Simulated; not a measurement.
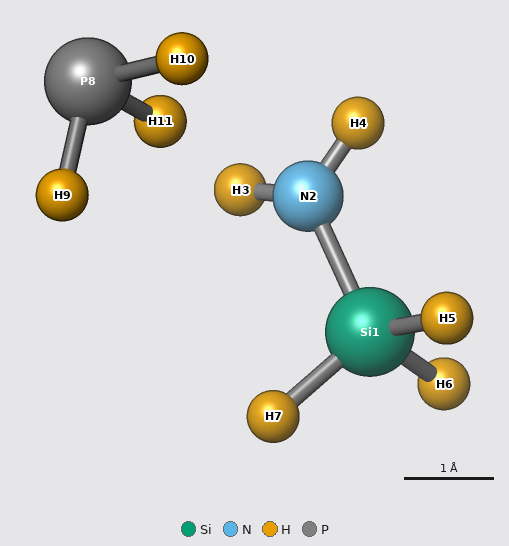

**Figure 1.** The starting structure (ball-and-stick view, seen at a tilt; atoms are numbered from 1 in the order of the input).

# Nudged elastic band of SiPNH8

System: SiPNH8.
Method: RHF/def2-SVP.

It belongs to a series of runs on one base structure; here: band between the two ends. Figures and captions count atoms from 1; the log counts them from 0 in places.

**Input file**
```yaml
crystal:
  periodic: [false, false, false]
  atoms:
    - { symbol: Si, position_ang: [-0.619312, 0.783892, 0.115762] }
    - { symbol: "N", position_ang: [-0.110977, 0.356322, 1.711179] }
    - { symbol: H, position_ang: [-0.770706, 0.014373, 2.383797] }
    - { symbol: H, position_ang: [0.629127, 0.857948, 2.163023] }
    - { symbol: H, position_ang: [0.585881, 0.941291, -0.732373] }
    - { symbol: H, position_ang: [-1.395077, 2.050702, 0.017588] }
    - { symbol: H, position_ang: [-1.481766, -0.302487, -0.404888] }
    - { symbol: P, position_ang: [2.064809, -3.540402, 1.521162] }
    - { symbol: H, position_ang: [1.438735, -4.04428, 0.358002] }
    - { symbol: H, position_ang: [3.217293, -3.067128, 0.853812] }
    - { symbol: H, position_ang: [1.386893, -2.301432, 1.515938] }
basis:
  gaussian: { orbitals: def2-SVP }
hamiltonian:
  xc: hf
neb:
  order_check: false
  images: 5
  f_tol: 0.05
  max_iterations: 60
  final_atoms:
    - { symbol: Si, position_ang: [0.43514811, -0.23500786, -0.51068578] }
    - { symbol: "N", position_ang: [-0.12331588, -0.40386295, 2.69207464] }
    - { symbol: H, position_ang: [-0.91499239, -0.95229393, 2.98354377] }
    - { symbol: H, position_ang: [-0.34689955, 0.55906001, 2.87702779] }
    - { symbol: H, position_ang: [0.7681436, -0.07656622, -1.95116249] }
    - { symbol: H, position_ang: [0.62920436, 1.08346881, 0.12915092] }
    - { symbol: H, position_ang: [-0.9833813, -0.64363046, -0.40992459] }
    - { symbol: P, position_ang: [1.87715855, -1.77993835, 0.34883565] }
    - { symbol: H, position_ang: [0.90300774, -2.63813742, 0.89873252] }
    - { symbol: H, position_ang: [2.0547673, -2.51518571, -0.84681061] }
    - { symbol: H, position_ang: [0.64605947, -0.64910693, 3.29222018] }
  initial_path:
    images:
      - { positions_ang: [[-0.619312, 0.783892, 0.115762], [-0.110977, 0.356322, 1.711179], [-0.770706, 0.014373, 2.383797], [0.629127, 0.857948, 2.163023], [0.585881, 0.941291, -0.732373], [-1.395077, 2.050702, 0.017588], [-1.481766, -0.302487, -0.404888], [2.064809, -3.540402, 1.521162], [1.438735, -4.04428, 0.358002], [3.217293, -3.067128, 0.853812], [1.386893, -2.301432, 1.515938]] }
      - { positions_ang: [[-0.43436522, 0.52095602, 0.08794247], [-0.0629969, 0.22606721, 1.87409058], [-0.7835563, -0.10515156, 2.51057692], [0.72701082, 0.65892963, 2.34018982], [0.82000541, 0.64454973, -0.65974053], [-1.20166303, 1.7563228, -0.12318545], [-1.23148694, -0.6061522, -0.41690459], [1.82058835, -3.00470043, 1.25614774], [1.15015493, -3.73921055, 0.44697597], [2.96816574, -2.7190393, 0.52963585], [1.17304314, -1.88377234, 1.65727322]] }
      - { positions_ang: [[-0.24941843, 0.25802003, 0.06012293], [-0.0150168, 0.09581241, 2.03700217], [-0.79640661, -0.22467613, 2.63735684], [0.82489464, 0.45991126, 2.51735663], [1.05412982, 0.34780846, -0.58710806], [-1.00824905, 1.4619436, -0.2639589], [-0.98120789, -0.90981739, -0.42892117], [1.57636771, -2.46899885, 0.99113347], [0.86157487, -3.4341411, 0.53594994], [2.71903847, -2.3709506, 0.2054597], [0.95919328, -1.46611268, 1.79860845]] }
      - { positions_ang: [[-0.06447165, -0.00491595, 0.0323034], [0.0329633, -0.03444238, 2.19991375], [-0.80925691, -0.34420069, 2.76413675], [0.92277845, 0.26089288, 2.69452345], [1.28825423, 0.05106719, -0.51447558], [-0.81483508, 1.16756439, -0.40473235], [-0.73092883, -1.21348259, -0.44093776], [1.33214706, -1.93329728, 0.72611921], [0.5729948, -3.12907164, 0.62492391], [2.46991121, -2.0228619, -0.11871645], [0.74534342, -1.04845302, 1.93994367]] }
      - { positions_ang: [[0.10206827, -0.08161326, -0.14869299], [-0.01912976, -0.15758257, 2.36396738], [-0.84450207, -0.54689844, 2.83727242], [0.49955245, 0.36028193, 2.75535823], [1.11488402, 0.00852272, -0.99337122], [-0.3334886, 1.13953253, -0.22677126], [-0.81507965, -1.02353188, -0.43060004], [1.51381756, -1.88217763, 0.60035802], [0.68299911, -2.9654269, 0.71619344], [2.3315299, -2.18696984, -0.3614145], [0.71224877, -0.91533766, 2.39070251]] }
      - { positions_ang: [[0.26860819, -0.15831056, -0.32968939], [-0.07122282, -0.28072276, 2.52802101], [-0.87974723, -0.74959619, 2.9104081], [0.07632645, 0.45967097, 2.81619301], [0.94151381, -0.03402175, -1.47226685], [0.14785788, 1.11150067, -0.04881017], [-0.89923047, -0.83358117, -0.42026231], [1.69548805, -1.83105799, 0.47459683], [0.79300342, -2.80178216, 0.80746298], [2.1931486, -2.35107777, -0.60411255], [0.67915412, -0.78222229, 2.84146134]] }
      - { positions_ang: [[0.43514811, -0.23500786, -0.51068578], [-0.12331588, -0.40386295, 2.69207464], [-0.91499239, -0.95229393, 2.98354377], [-0.34689955, 0.55906001, 2.87702779], [0.7681436, -0.07656622, -1.95116249], [0.62920436, 1.08346881, 0.12915092], [-0.9833813, -0.64363046, -0.40992459], [1.87715855, -1.77993835, 0.34883565], [0.90300774, -2.63813742, 0.89873252], [2.0547673, -2.51518571, -0.84681061], [0.64605947, -0.64910693, 3.29222018]] }
```

Command:
```bash
dft run input.yaml --threads 1 --pin off --max-ram 2048MiB --backend cpu --events-out ev --progress --plain --runs-dir out
```

**What the program printed**
```
Engine: dft, aarch64-unknown-linux-gnu
Functional definition: HF
  exchange = exact_x
  correlation = 0
946 factors; integrals over basis functions are off by at most 2.8e-4 eV
mean field evaluation 1: about -18733.7007 eV, gradient 3.0e1 eV
mean field evaluation 2: about -18733.7287 eV, gradient 3.0e1 eV
mean field evaluation 4: about -18736.0798 eV, gradient 2.9e0 eV
mean field evaluation 8: about -18736.1165 eV, gradient 8.0e-2 eV
mean field -18736.11654015 eV, -688.5395830546 hartree, gradient 2.1e-5 eV, S^2 0.000000; 0 other end points of the search recorded, 0 dependent functions left out
the calculation of the forces begins
reference -18736.11654015 eV, -688.5395830546 hartree; 22, 22 occupied and 68, 68 virtual orbitals, 946 factors
947 factors; integrals over basis functions are off by at most 1.1e-3 eV
mean field evaluation 16: about -18735.7888 eV, gradient 2.7e0 eV
mean field -18735.82710080 eV, -688.5289463547 hartree, gradient 1.4e-5 eV, S^2 0.000000; 0 other end points of the search recorded, 0 dependent functions left out
[... from here on the field's lines of each further geometry are left out, up to the last ...]
NEB iter   1: max|band force component| = 1.727e1 eV/Å  barrier→ = 5.5024 eV  barrier← = 5.2129 eV  Δτ_max = 0.2000 Å  (223 SCF iters)
NEB iter   2: max|band force component| = 2.875e0 eV/Å  barrier→ = 4.1184 eV  barrier← = 3.8289 eV  Δτ_max = 0.2000 Å  (147 SCF iters)
NEB iter   3: max|band force component| = 1.993e0 eV/Å  barrier→ = 2.9603 eV  barrier← = 2.6709 eV  Δτ_max = 0.1970 Å  (147 SCF iters)
NEB iter   4: max|band force component| = 1.190e0 eV/Å  barrier→ = 2.4669 eV  barrier← = 2.1774 eV  Δτ_max = 0.1964 Å  (143 SCF iters)
NEB iter   5: max|band force component| = 8.646e-1 eV/Å  barrier→ = 2.2667 eV  barrier← = 1.9772 eV  Δτ_max = 0.1861 Å  (141 SCF iters)
NEB iter   6: max|band force component| = 7.017e-1 eV/Å  barrier→ = 2.1474 eV  barrier← = 1.8580 eV  Δτ_max = 0.2000 Å  (143 SCF iters)
NEB iter   7: max|band force component| = 2.174e0 eV/Å  barrier→ = 2.3166 eV  barrier← = 2.0272 eV  Δτ_max = 0.0996 Å  (145 SCF iters)
NEB iter   8: max|band force component| = 7.314e-1 eV/Å  barrier→ = 2.1766 eV  barrier← = 1.8871 eV  Δτ_max = 0.1970 Å  (145 SCF iters)
NEB iter   9: max|band force component| = 1.108e0 eV/Å  barrier→ = 2.0251 eV  barrier← = 1.7357 eV  Δτ_max = 0.1014 Å  (144 SCF iters)
NEB iter  10: max|band force component| = 7.753e-1 eV/Å  barrier→ = 2.0211 eV  barrier← = 1.7317 eV  Δτ_max = 0.0989 Å  (138 SCF iters)
NEB iter  11: max|band force component| = 4.546e-1 eV/Å  barrier→ = 2.0437 eV  barrier← = 1.7542 eV  CI = image 3  Δτ_max = 0.1007 Å  (139 SCF iters)
NEB iter  12: max|band force component| = 1.625e0 eV/Å  barrier→ = 2.2381 eV  barrier← = 1.9487 eV  CI = image 3  Δτ_max = 0.0502 Å  (140 SCF iters)
NEB iter  13: max|band force component| = 1.834e0 eV/Å  barrier→ = 2.3146 eV  barrier← = 2.0252 eV  CI = image 3  Δτ_max = 0.1015 Å  (135 SCF iters)
NEB iter  14: max|band force component| = 1.772e0 eV/Å  barrier→ = 2.4362 eV  barrier← = 2.1467 eV  CI = image 3  Δτ_max = 0.2000 Å  (138 SCF iters)
NEB iter  15: max|band force component| = 1.666e0 eV/Å  barrier→ = 2.5788 eV  barrier← = 2.2893 eV  CI = image 3  Δτ_max = 0.1653 Å  (144 SCF iters)
NEB iter  16: max|band force component| = 1.317e0 eV/Å  barrier→ = 2.4699 eV  barrier← = 2.1804 eV  CI = image 3  Δτ_max = 0.1683 Å  (136 SCF iters)
NEB iter  17: max|band force component| = 1.184e0 eV/Å  barrier→ = 2.3852 eV  barrier← = 2.0958 eV  CI = image 3  Δτ_max = 0.1568 Å  (139 SCF iters)
NEB iter  18: max|band force component| = 7.297e-1 eV/Å  barrier→ = 2.2999 eV  barrier← = 2.0105 eV  CI = image 3  Δτ_max = 0.1962 Å  (139 SCF iters)
NEB iter  19: max|band force component| = 6.991e-1 eV/Å  barrier→ = 2.2715 eV  barrier← = 1.9821 eV  CI = image 3  Δτ_max = 0.1673 Å  (138 SCF iters)
NEB iter  20: max|band force component| = 3.609e-1 eV/Å  barrier→ = 2.2894 eV  barrier← = 2.0000 eV  CI = image 3  Δτ_max = 0.1107 Å  (142 SCF iters)
NEB iter  21: max|band force component| = 2.360e-1 eV/Å  barrier→ = 2.2778 eV  barrier← = 1.9884 eV  CI = image 3  Δτ_max = 0.0583 Å  (139 SCF iters)
NEB iter  22: max|band force component| = 1.545e-1 eV/Å  barrier→ = 2.2762 eV  barrier← = 1.9868 eV  CI = image 3  Δτ_max = 0.1915 Å  (136 SCF iters)
NEB iter  23: max|band force component| = 3.711e0 eV/Å  barrier→ = 2.2764 eV  barrier← = 1.9870 eV  CI = image 3  Δτ_max = 0.1091 Å  (140 SCF iters)
NEB iter  24: max|band force component| = 7.812e-1 eV/Å  barrier→ = 2.2757 eV  barrier← = 1.9862 eV  CI = image 3  Δτ_max = 0.1654 Å  (126 SCF iters)
NEB iter  25: max|band force component| = 2.830e-1 eV/Å  barrier→ = 2.2744 eV  barrier← = 1.9850 eV  CI = image 3  Δτ_max = 0.1987 Å  (130 SCF iters)
NEB iter  26: max|band force component| = 4.488e-1 eV/Å  barrier→ = 2.2743 eV  barrier← = 1.9848 eV  CI = image 3  Δτ_max = 0.0824 Å  (123 SCF iters)
NEB iter  27: max|band force component| = 1.448e-1 eV/Å  barrier→ = 2.2742 eV  barrier← = 1.9847 eV  CI = image 3  Δτ_max = 0.1018 Å  (115 SCF iters)
NEB iter  28: max|band force component| = 1.916e0 eV/Å  barrier→ = 2.2742 eV  barrier← = 1.9847 eV  CI = image 3  Δτ_max = 0.0516 Å  (122 SCF iters)
NEB iter  29: max|band force component| = 4.269e-1 eV/Å  barrier→ = 2.2742 eV  barrier← = 1.9847 eV  CI = image 3  Δτ_max = 0.0581 Å  (119 SCF iters)
NEB iter  30: max|band force component| = 1.644e-1 eV/Å  barrier→ = 2.2742 eV  barrier← = 1.9847 eV  CI = image 3  Δτ_max = 0.0596 Å  (111 SCF iters)
NEB iter  31: max|band force component| = 3.427e-1 eV/Å  barrier→ = 2.2742 eV  barrier← = 1.9847 eV  CI = image 3  Δτ_max = 0.0300 Å  (116 SCF iters)
NEB iter  32: max|band force component| = 1.082e-1 eV/Å  barrier→ = 2.2742 eV  barrier← = 1.9847 eV  CI = image 3  Δτ_max = 0.0597 Å  (111 SCF iters)
NEB iter  33: max|band force component| = 2.099e-1 eV/Å  barrier→ = 2.2741 eV  barrier← = 1.9847 eV  CI = image 3  Δτ_max = 0.0300 Å  (110 SCF iters)
NEB iter  34: max|band force component| = 5.003e-2 eV/Å  barrier→ = 2.2741 eV  barrier← = 1.9847 eV  CI = image 3  Δτ_max = 0.0403 Å  (109 SCF iters)
NEB iter  35: max|band force component| = 1.537e-1 eV/Å  barrier→ = 2.2741 eV  barrier← = 1.9847 eV  CI = image 3  Δτ_max = 0.0149 Å  (109 SCF iters)
the calculation of the forces begins
reference -18735.77331480 eV, -688.5269697557 hartree; 22, 22 occupied and 68, 68 virtual orbitals, 946 factors
948 factors; integrals over basis functions are off by at most 1.2e-3 eV
mean field evaluation 1248: about -18731.8616 eV, gradient 2.3e1 eV
mean field -18733.84239441 eV, -688.4560097402 hartree, gradient 7.2e-5 eV, S^2 0.000000; 1 other end points of the search recorded, 0 dependent functions left out
the calculation of the forces begins
reference -18733.84239441 eV, -688.4560097402 hartree; 22, 22 occupied and 68, 68 virtual orbitals, 948 factors
NEB iter  36: max|band force component| = 4.000e-2 eV/Å  barrier→ = 2.2741 eV  barrier← = 1.9847 eV  CI = image 3  Δτ_max = 0.0000 Å  (262 SCF iters)
```

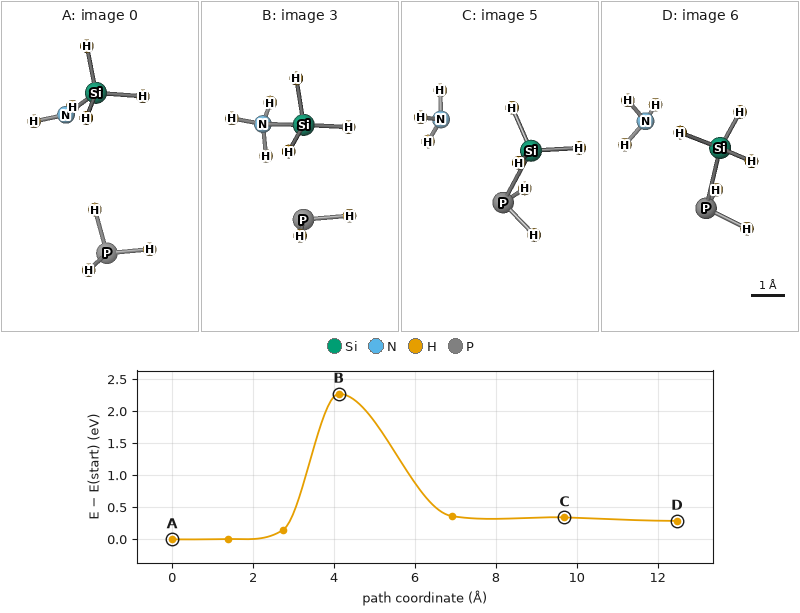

**Figure 2.** Images of the last band (counted from 0; ball-and-stick, seen at a tilt) above the energy along the path; the line is a cubic interpolation that uses the forces. The highest image is number 3, 2.274 eV above the start and 1.985 eV above the end (the climbing image); the end lies 0.289 eV above the start. The path is 12.48 Å long. The band converged in 36 iterations.

```
Total energy: -18733.84239441 eV, -688.4560097402 hartree
Atom 0 at    -0.046490    -0.035115     0.147498 Å, force    -0.000120    -0.001397    -0.003364 eV/Å
Atom 1 at     0.106531    -0.065505     2.031175 Å, force     0.005522    -0.003873     0.006042 eV/Å
Atom 2 at    -0.782549    -0.133890     2.508174 Å, force    -0.000088    -0.000244     0.000245 eV/Å
Atom 3 at     0.610080     0.726309     2.408199 Å, force    -0.000971     0.000560     0.000522 eV/Å
Atom 4 at     1.231333     0.259689    -0.497787 Å, force    -0.000465    -0.000013    -0.000431 eV/Å
Atom 5 at    -0.838644     1.233573     0.097265 Å, force     0.000075     0.000038     0.000163 eV/Å
Atom 6 at    -0.934959    -1.086917    -0.342878 Å, force     0.000025     0.000633    -0.000634 eV/Å
Atom 7 at     1.633075    -2.644369     0.960329 Å, force     0.001119    -0.002458    -0.003159 eV/Å
Atom 8 at     0.764092    -3.336364     0.078867 Å, force     0.000673     0.000193     0.001014 eV/Å
Atom 9 at     2.546149    -2.229043    -0.042064 Å, force    -0.000267    -0.000282     0.001028 eV/Å
Atom 10 at     0.656283    -0.939567     2.154224 Å, force    -0.005504     0.006843    -0.001426 eV/Å
Dipole moment:    -0.833928     1.402931     0.524253 e Å
this run last wrote the band of iteration 36 to [file]
```

**The last band as extended XYZ (Å, eV, eV/Å)**
```
11
Properties=species:S:1:pos:R:3:forces:R:3 image=0 energy=-18736.11654
Si   -0.6193    0.7839    0.1158    0.0028   0.0111  -0.0021
N    -0.1110    0.3563    1.7112   -0.0195   0.0007   0.0098
H    -0.7707    0.0144    2.3838    0.0172   0.0066  -0.0223
H     0.6291    0.8579    2.1630    0.0003  -0.0027  -0.0032
H     0.5859    0.9413   -0.7324   -0.0123  -0.0047   0.0123
H    -1.3951    2.0507    0.0176    0.0077  -0.0183   0.0026
H    -1.4818   -0.3025   -0.4049    0.0041   0.0068   0.0024
P     2.0648   -3.5404    1.5212   -0.0092   0.0128  -0.0205
H     1.4387   -4.0443    0.3580    0.0069   0.0090   0.0174
H     3.2173   -3.0671    0.8538   -0.0051  -0.0035   0.0043
H     1.3869   -2.3014    1.5159    0.0071  -0.0177  -0.0007
11
Properties=species:S:1:pos:R:3:forces:R:3 image=1 energy=-18736.11129
Si   -0.4161    0.5478    0.1789   -0.0019   0.0030  -0.0001
N    -0.1723    0.3846    1.8808   -0.0011   0.0017  -0.0007
H    -0.9213    0.1042    2.4836   -0.0008   0.0015  -0.0002
H     0.4781    0.9714    2.3663   -0.0010   0.0013  -0.0002
H     0.9100    0.6354   -0.4754   -0.0021   0.0033  -0.0006
H    -1.1931    1.7465   -0.2362   -0.0020   0.0032   0.0004
H    -1.1545   -0.6429   -0.3021   -0.0021   0.0033  -0.0007
P     2.0844   -3.3376    1.2712    0.0028  -0.0041   0.0010
H     1.0785   -3.7890    0.3874    0.0029  -0.0049   0.0008
H     2.8559   -2.6981    0.2749    0.0030  -0.0048   0.0008
H     1.3954   -2.1736    1.6737    0.0022  -0.0036  -0.0006
11
Properties=species:S:1:pos:R:3:forces:R:3 image=2 energy=-18735.96562
Si   -0.2290    0.2474    0.2214   -0.0701   0.1166   0.0328
N    -0.0486    0.1945    1.9416   -0.0629   0.0969  -0.0330
H    -0.8173   -0.0561    2.5323   -0.0165   0.0233   0.0106
H     0.5824    0.8135    2.4120   -0.0126   0.0260   0.0103
H     1.1136    0.3127   -0.4032   -0.0429   0.0279   0.0448
H    -1.0019    1.4209   -0.2453   -0.0611   0.0804  -0.1282
H    -0.9427   -0.9716   -0.2276   -0.0011   0.0542   0.0412
P     1.8272   -2.9205    1.1315    0.0743  -0.1109   0.0607
H     0.7600   -3.2943    0.2819   -0.0033   0.0205   0.0667
H     2.5226   -2.1936    0.1373   -0.0091   0.0169   0.0674
H     1.1785   -1.8041    1.7210    0.2055  -0.3519  -0.1733
11
Properties=species:S:1:pos:R:3:forces:R:3 image=3 energy=-18733.84239
Si   -0.0465   -0.0351    0.1475   -0.0001  -0.0014  -0.0034
N     0.1065   -0.0655    2.0312    0.0055  -0.0039   0.0060
H    -0.7825   -0.1339    2.5082   -0.0001  -0.0002   0.0002
H     0.6101    0.7263    2.4082   -0.0010   0.0006   0.0005
H     1.2313    0.2597   -0.4978   -0.0005   0.0000  -0.0004
H    -0.8386    1.2336    0.0973    0.0001   0.0000   0.0002
H    -0.9350   -1.0869   -0.3429    0.0000   0.0006  -0.0006
P     1.6331   -2.6444    0.9603    0.0011  -0.0025  -0.0032
H     0.7641   -3.3364    0.0789    0.0007   0.0002   0.0010
H     2.5461   -2.2290   -0.0421   -0.0003  -0.0003   0.0010
H     0.6563   -0.9396    2.1542   -0.0055   0.0068  -0.0014
11
Properties=species:S:1:pos:R:3:forces:R:3 image=4 energy=-18735.75191
Si   -0.0079   -0.5680   -0.3752    0.0208  -0.0654  -0.0330
N     0.4663    0.1457    2.5594    0.0202   0.0079   0.0084
H    -0.5019    0.0980    2.8277    0.0250   0.0296   0.0316
H     0.8306    1.0252    2.8794    0.0261   0.0278   0.0551
H     1.0171    0.4868   -0.5215   -0.0167   0.0165  -0.0045
H    -1.2039   -0.0360    0.3080   -0.0323  -0.1033   0.0147
H    -0.4614   -0.9740   -1.7288    0.0389   0.0067  -0.1156
P     0.9089   -2.4136    0.6408   -0.0529   0.0582  -0.0387
H     0.7094   -3.3253   -0.4177   -0.0015  -0.0149  -0.0590
H     2.2432   -2.0979    0.2859   -0.0663  -0.0027   0.0506
H     0.9445   -0.5922    3.0451    0.0387   0.0396   0.0903
11
Properties=species:S:1:pos:R:3:forces:R:3 image=5 energy=-18735.77331
Si    0.2653   -0.3896   -0.8239    0.0037  -0.0015  -0.0048
N     0.0602   -0.2952    3.0350   -0.0025  -0.0037   0.0069
H    -0.8050   -0.1537    3.5277   -0.0026  -0.0012   0.0071
H     0.5193    0.5981    2.9815   -0.0032  -0.0046  -0.0004
H     1.1372    0.5774   -1.5352    0.0005   0.0007  -0.0128
H    -0.6582    0.3502    0.0601    0.0059   0.0049  -0.0023
H    -0.5250   -1.1345   -1.8343   -0.0023  -0.0022  -0.0006
P     1.6123   -1.7504    0.4070    0.0072   0.0103  -0.0005
H     0.6119   -2.6742    0.7762   -0.0026   0.0058   0.0150
H     2.0883   -2.4942   -0.6998   -0.0013  -0.0059  -0.0127
H     0.6385   -0.8849    3.6087   -0.0030  -0.0025   0.0051
11
Properties=species:S:1:pos:R:3:forces:R:3 image=6 energy=-18735.82710
Si    0.4351   -0.2350   -0.5107    0.0090   0.0141   0.0009
N    -0.1233   -0.4039    2.6921   -0.0141  -0.0139   0.0126
H    -0.9150   -0.9523    2.9835    0.0145   0.0031  -0.0044
H    -0.3469    0.5591    2.8770    0.0015   0.0086  -0.0041
H     0.7681   -0.0766   -1.9512   -0.0010   0.0007  -0.0025
H     0.6292    1.0835    0.1292   -0.0013   0.0005  -0.0010
H    -0.9834   -0.6436   -0.4099   -0.0020  -0.0036  -0.0023
P     1.8772   -1.7799    0.3488   -0.0194  -0.0151  -0.0106
H     0.9030   -2.6381    0.8987    0.0163  -0.0018  -0.0033
H     2.0548   -2.5152   -0.8468   -0.0024   0.0053   0.0162
H     0.6461   -0.6491    3.2922   -0.0011   0.0021  -0.0016
```

**Results in brief**

- outcome: converged
- highest image above the start: 2.274 eV
- highest image above the end: 1.985 eV
- hardware: 1 thread of Arm Neoverse V2, 24 GiB of memory available, shared host
- wall time: 3.6 min
- peak memory: 0.16 GiB

Whether the highest image is a saddle point, and of what order, was not checked.
